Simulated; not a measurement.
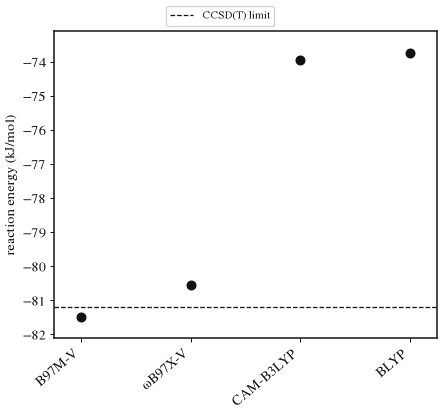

Electronic reaction energy of AlN₂H₅O ([NH2][Al]([NH2])[OH]) + HBr (Br) → AlNH₃OBr ([NH2][Al]([OH])[Br]) + NH₃ (N) (SMILES in brackets) at several levels (functionals in def2-TZVPP unless a basis is named), isolated molecules at PBE0-D4 triple-zeta geometries, minima by their frequencies, no zero-point or thermal terms. The line is frozen-core CCSD(T) at the basis limit (MP2 extrapolated from triple and quadruple zeta, plus CCSD(T) less MP2 in a smaller set). No dispersion term is added to CAM-B3LYP and BLYP.

Question: Which level comes closest to the line (CCSD(T) limit), and which misses most?

Answer: Closest B97M-V (−81.5 kJ/mol), against −81.2 kJ/mol; farthest BLYP (−73.7 kJ/mol).

Question: What range do the values span, the line included?

Answer: From −81.5 kJ/mol (B97M-V) to −73.7 kJ/mol (BLYP).

Note: no scalar relativity up to krypton; outer-core shells are correlated without core-valence functions, which makes the correlated values less sure.
